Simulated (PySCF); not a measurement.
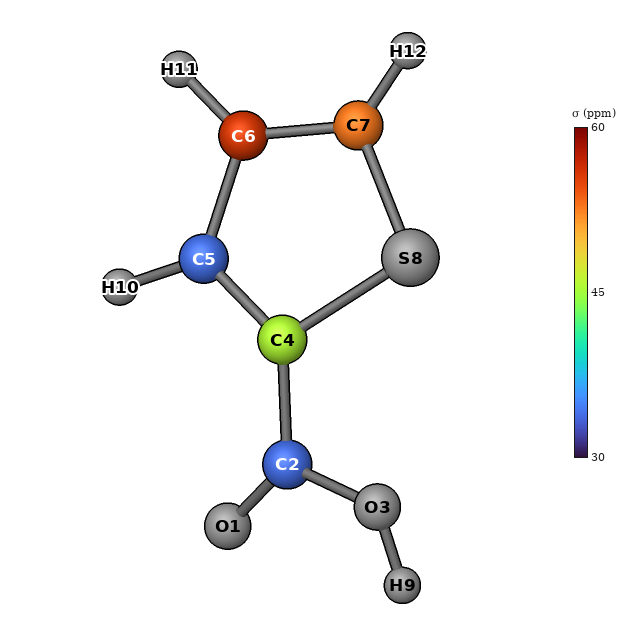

Atoms are coloured by their isotropic NMR shieldings (C only, the others grey). Geometry: a frame of a GFN2-xTB molecular-dynamics simulation, not a minimum. Method: GIAO PBE0/pcSseg-1 NMR shielding, non-relativistic, gas phase (PySCF 2.14.0).

**Which C atom is the most shielded (lowest chemical shift)?**

C6 (55.6 ppm).

**Which C atom is the least shielded (highest chemical shift)?**

C2 (34.0 ppm).

**How wide is the range of C shifts?**

21.6 ppm.

List the isotropic NMR shieldings of the C atoms.

```csv
atom,σ (ppm)
C2,34.0
C4,45.7
C5,34.2
C6,55.6
C7,52.6
```

The PBE0/pcSseg-1 NMR shielding run behind this (12 atoms in its input) took 50 s on one thread (processor not recorded).
